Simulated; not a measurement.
# Rb3N (model cell, started as BiF3 type): following an unstable mode, part 3 of 3

Which phase does Rb3N (model cell, started as BiF3 type) fall into along its unstable mode, and how much energy does it gain?

DFT PBEsol, scalar-relativistic, plane waves, PAW.

So far. Step 4 (The mode frozen in, largest atomic shift 0.6 Å): The run ends at a pressure of 0.98 GPa, with forces up to 0.14 eV/Å. Step 5 (Energy along the mode, all amplitudes (two of the runs …): The lowest of the steps tried is the last one, at 0.6 Å, 10.1 meV/atom below the parent; the bottom of the well need not coincide with a step.

The structure was built from a prototype and need not be the compound's stable phase.

## 6. Relaxing from the distorted cell (continued)

The steps of the relaxation (22 of 46):

```
step  energy less that of the first step (eV)  largest force component (eV/Å)  pressure (GPa)  volume (Å³)
   1                                   0.0000                          0.1369            0.98       108.39
   3                                  -0.0652                          0.0539            0.44       119.90
   5                                  -0.0905                          0.0919           -0.30       138.42
   7                                  -0.1021                          0.0698           -0.06       148.75
  10                                  -0.1052                          0.0034            0.02       145.97
  12                                  -0.1049                          0.0010            0.00       146.92
  14                                  -0.2276                          0.0379            0.40       157.00
  16                                  -0.3122                          0.1729            0.31       173.84
  18                                  -0.3355                          0.1625            0.30       175.99
  20                                  -0.3894                          0.0545            0.18       179.91
  22                                  -0.4338                          0.0362            0.27       181.40
  25                                  -0.4360                          0.0015            0.00       186.26
  27                                  -0.6205                          0.0210            0.60       187.32
  29                                  -0.6904                          0.0170            0.24       199.35
  31                                  -0.7252                          0.0442            0.05       207.24
  33                                  -0.7298                          0.0071           -0.02       212.49
  35                                  -0.7301                          0.0002            0.00       212.08
  37                                  -0.7850                          0.0126            0.11       215.84
  40                                  -0.7903                          0.0009            0.00       224.73
  42                                  -0.7972                          0.0030            0.01       226.64
  44                                  -0.7970                          0.0029            0.00       227.37
 46*                                  -0.7978                          0.0001            0.00       227.34
```

Relaxation steps marked * repeat the geometry before them on a plane-wave basis chosen anew for their cell, so energy and pressure can jump there. Other such steps can lie between the rows shown. Relaxation steps 8, 17 were tried and not accepted.

The run keeps the 8 symmetry operations that it works with, so distortions that break them were not tested.

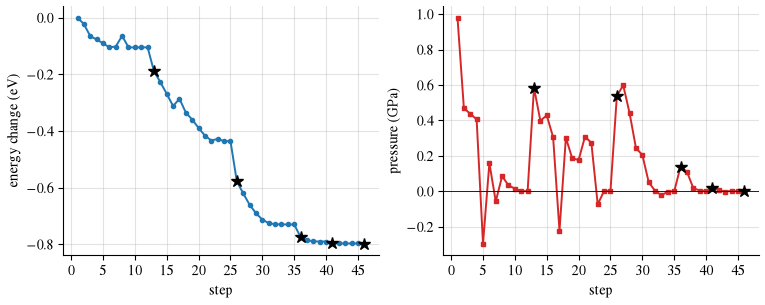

Energy and pressure along the relaxation. Stars mark steps on a basis chosen anew.

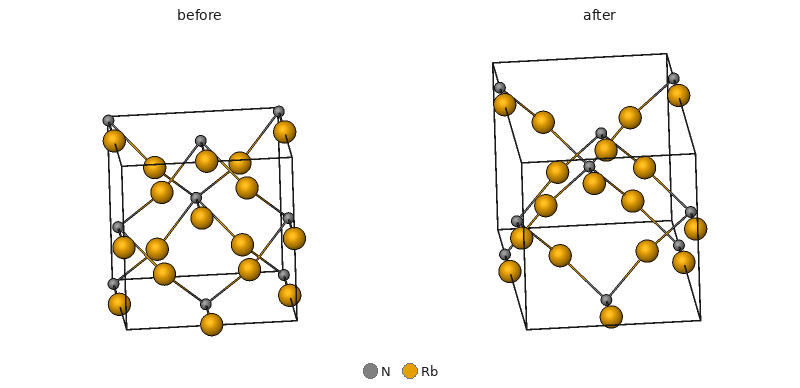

The structure before and after the relaxation, drawn at the same scale.

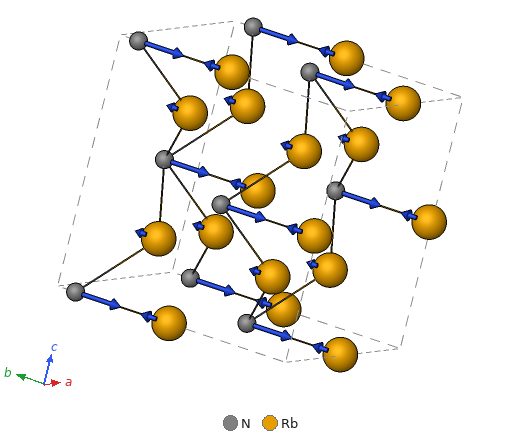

Displacements in the relaxation, scaled, measured against the changing cell; the longest in the cell stands for 2.58 Å. Some periodic images of atoms are drawn too.

```
     cell as run  before  after    change
           a (Å)   5.352  8.541   +59.6 %
           b (Å)   5.352  5.463    +2.1 %
           c (Å)   5.352  8.541   +59.6 %
           α (°)   60.00  71.35   +18.9 %
           β (°)   60.00  37.30   -37.8 %
           γ (°)   60.00  71.35   +18.9 %
volume (Å³/atom)   27.10  56.83  +109.7 %
```

The atoms that moved most (Å, as changes of fractional coordinates times the final cell):

```
atom     dx      dy     dz  length
  N1  0.000  -2.579  0.000   2.579
 Rb4  0.000   1.083  0.000   1.083
 Rb3  0.000   0.748  0.000   0.748
 Rb2  0.000   0.748  0.000   0.748
```

Final coordinates:

```xyz
4
Lattice="0.0000 7.6175 3.8629 3.8629 0.0000 3.8629 3.8629 7.6175 0.0000" Properties=species:S:1:pos:R:3 pbc="T T T"
N     0.0000   -3.7872    0.0000
Rb    1.9314    4.5729    1.9314
Rb    5.7943   12.1904    5.7943
Rb    3.8629    8.8666    3.8629
```

Numbers from this step:

* pressure: 5.91e-4 GPa
* volume per atom: 56.83 Å³

The distorted start has space group I4mm; the relaxation ends in I4mm.

## 7. Modes of the new phase

A relaxed structure may still be a saddle point, so its zone-centre modes are computed. No field response is asked, since the mesh shows no gap.

Input file input.yaml:

```yaml
crystal:
  lattice:
    - [0.0, 7.6175235692, 3.8628996116]
    - [3.8628996116, 0.0, 3.8628996116]
    - [3.8628996116, 7.6175235692, 0.0]
  atoms:
    - { symbol: "N", position: [-0.2485873863, 0.2485873863, -0.2485873863] }
    - { symbol: Rb, position: [0.3001577928, 0.1998422072, 0.3001577928] }
    - { symbol: Rb, position: [0.8001577928, 0.6998422072, 0.8001577928] }
    - { symbol: Rb, position: [0.5819883576, 0.4180116424, 0.5819883576] }
kpoints:
  mp_grid: { grid: [8, 8, 8] }
hamiltonian:
  xc: pbesol
scf:
  occupations: { method: methfessel_paxton, width: 0.15 }
output:
  eigenvalues: true
phonons:
  method: dfpt
```

On the command line:

```
$ dft run input.yaml --threads 4 --pin off --max-ram 7168MiB --backend cpu --events-out ev --progress --plain --runs-dir out
```

Numbers of over 12 decimals in the logs are rounded to 6 here.

What it wrote:

```text
zone centre: on kpoints.mp_grid the ground state, and the responses unless they are solved on pairs of k-points, stand on 150 of the mesh's 512 k-points, reduced under 2 symmetry operations, with k and −k counted as one. Each operation leaves every solved displacement unchanged or reverses it
[...]
Crystal: 4 atoms, lattice volume = 227.337 Å³
Basis set: ecut = 420 eV, 4449 PW (Γ), exchange–correlation on 120×120×120 points (8 copies of the dense FFT grid, shifted against one another)
Bands: 20, of which v1, the nominal top of the filled ones, is band 16 counted from 1 (15 counted from 0)
Symmetry: 8 space group operations
k-points: 150 of 512 (irreducible under 2 space group operations, time reversal used)
[...]
SCF iter   1: F=—  HF=-10027.235278 eV  |F-HF|=—  |Δ(HF+E_count)|=         —  Δρ=2.02e-2  dr2=2.20e0  ethr=1.77e-3  ⟨swp⟩=8.3  Hψ=15704  notcnv=0
[...]
SCF iter  12: F=-10027.070338 eV  HF=-10027.070338 eV  |F-HF|=1.82e-12  |Δ(HF+E_count)|=  1.82e-11  S|Δr|=    0.00e0  Δρ=5.31e-8  dr2=7.03e-12  ethr=1.00e-12  ⟨swp⟩=6.0  Hψ=15256  notcnv=0
SCF 1 converged in 12 iterations: F = -10027.070338 eV  dr2 = 7.03e-12
[...]
DFPT response loops at Γ: preconditioner auto → none (partly filled bands, converged f_vac=0.210); β = 0.50; Broyden in place of MSR1
SCF converged after 12 iterations
[...]
Free energy (F): -10027.070338 eV
[...]
Internal energy: -10027.069447 eV  (E = F + TS)
E sigma→0 (E₀):  -10027.070115 eV
Entropy (-TS):   -0.000891 eV (-0.223 meV/atom)
Fermi energy:    2.414894 eV
[...]
--- Band table (eV; the first three rows and the last of 150) ---
  k-point 0: bands = [... 12 lower, -8.1306, 1.3422, 1.9934, 2.4074, 2.4074, 3.5757, 4.2938, 5.3429]
  k-point 1: bands = [... 12 lower, -8.0197, 1.4237, 1.9509, 2.3983, 2.4059, 3.6066, 4.3861, 5.1368]
  k-point 2: bands = [... 12 lower, -7.8038, 1.5959, 1.9123, 2.3769, 2.4072, 3.6790, 4.5279, 4.6711]
  k-point 149: bands = [... 12 lower, -7.2928, 1.6069, 1.6250, 2.0918, 3.7358, 3.9124, 4.1285, 4.4222]
--- Phonons (Γ-DFPT): 6 representative perturbations + reference, on 150 of 512 k-points (Σ response iterations 22) ---
  k mesh reduced under 2 symmetry operations, with k and −k counted as one. Each operation leaves every solved displacement unchanged or reverses it
  ASR residual: 1.444e-4 → 0.000e0 eV/Å²; symmetrization residual: 8.078e-7 eV/Å²
  ASR residual per site (eV/Å²): 1.44e-4 4.96e-5 4.96e-5 3.59e-5
[...]
non-analytic LO–TO correction: not included (Born effective charges unavailable; polar crystals: no LO–TO splitting at Γ)
```

It took 99 s on 4 threads of Intel Xeon 6975P-C (Granite Rapids), shared host; peak memory 2.6 GiB; 5.2 min of CPU time.

Numbers from this step:

| Item | Value |
| --- | --- |
| sum-rule residual before enforcement | 1.44e-4 eV/Å² |
| point group | 4mm |
| highest optical mode at the zone centre (no LO-TO term) | 277.6 cm⁻¹ |
| lowest optical zone-centre mode | 12.13 cm⁻¹ |

Patterns of degenerate modes are one choice out of their space. Modes at Γ, with each element's share of the kinetic energy:

```
mode  frequency (cm⁻¹)  symmetry  N %  Rb %
   1               0.0  acoustic    5    95
   2               0.0  acoustic    5    95
   3               0.0  acoustic    5    95
   4              12.1        B1    0   100
   5              27.2         E    1    99
   6              27.2         E    1    99
   7              66.9         E    9    91
   8              66.9         E    9    91
   9              89.8        A1    4    96
  10             199.6         E   85    15
  11             199.6         E   85    15
  12             277.6        A1   91     9
```

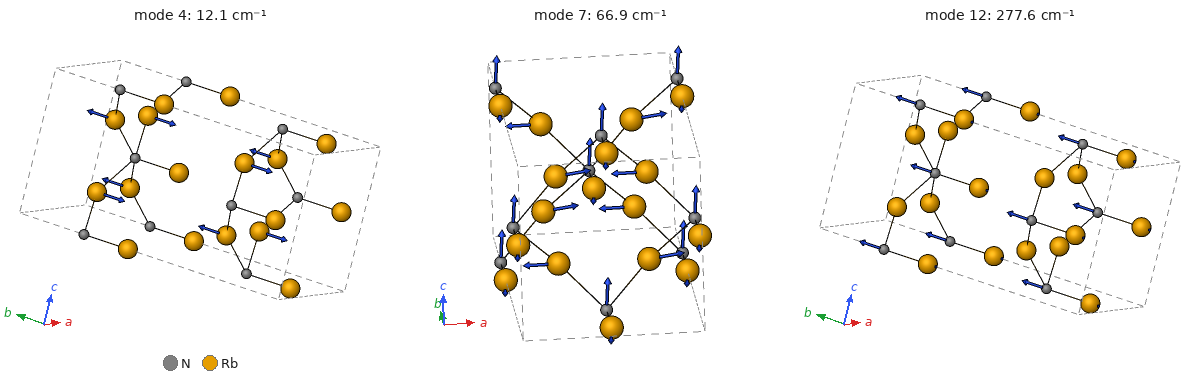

Displacement patterns of modes 4, 7 and 12 at Γ; arrows are exaggerated. Some periodic images of atoms are drawn too.

Before it was imposed, the acoustic sum rule was missed by 1.4e-4 eV/Å². Small misses are needed for a sound result but don't prove that mesh and cutoff are converged. The lowest optical mode is real, 12.1 cm⁻¹.

## 8. Outcome

```
unstable mode of the parent                                                      : q = (0, 0, 0), 85i cm⁻¹
depth at the lowest point sampled                                                : 10.1 meV/atom
largest atomic shift at that point                                               : 0.6 Å
space group reached (within 0.01 Å)                                              : I4mm
energy gained over the parent (first relaxation, on the mesh of the frozen mode) : 209 meV/atom
volume per atom, phase reached                                                   : 56.8 Å³
lowest optical zone-centre mode, phase reached                                   : 12.1 cm⁻¹
highest optical mode at the zone centre (no LO-TO term), phase reached           : 278 cm⁻¹
```

In words: Along this mode the structure falls into I4mm, 209 meV/atom below the parent. At the parent's cell the well is 10.07 meV/atom deep on the steps tried, with its lowest point at a shift of 0.6 Å. That is the last step tried, so the steps alone don't bracket the bottom of the well. Relaxing atoms and cell changes the gain by +198.97 meV/atom against the lowest step (energies at zero smearing). Most of the total comes from this relaxation. The new phase has no imaginary mode at the zone centre of its cell; other wavevectors were not checked. Of the 6 patterns followed to their end from this parent, this one ends 93.5 meV/atom above the lowest, P2_1/m. Each path keeps the symmetry of its pattern, so a lower phase may lie along a pattern not tried. With no gap, or one that is small against the smearing, the frequencies hang on the k mesh and the smearing, most of all near Kohn anomalies. The program warns that the interpolation holds no quadrupole term, so branches close to Γ can be off in this crystal. The volume moved by more than a tenth on the k mesh of the start, so the energy gain is rough. An optical mode within 15 cm⁻¹ of zero is at the mercy of small errors in the force constants, and even its sign is uncertain. A phonon run warned that its eigensolver left some bands unconverged in a pass. The starting cell was built on a prototype and not taken from a measurement, so the phase need not exist.

[Logs are printed without paths, hosts, clocks, repeated set-up lines and the standing remarks that a program may print on its own settings, such as how far it seeks lower states.]

[Hosts, paths, dates, database ids (printed as entryN), source tags and the programs' standing remarks are cut or masked in the printed files.]
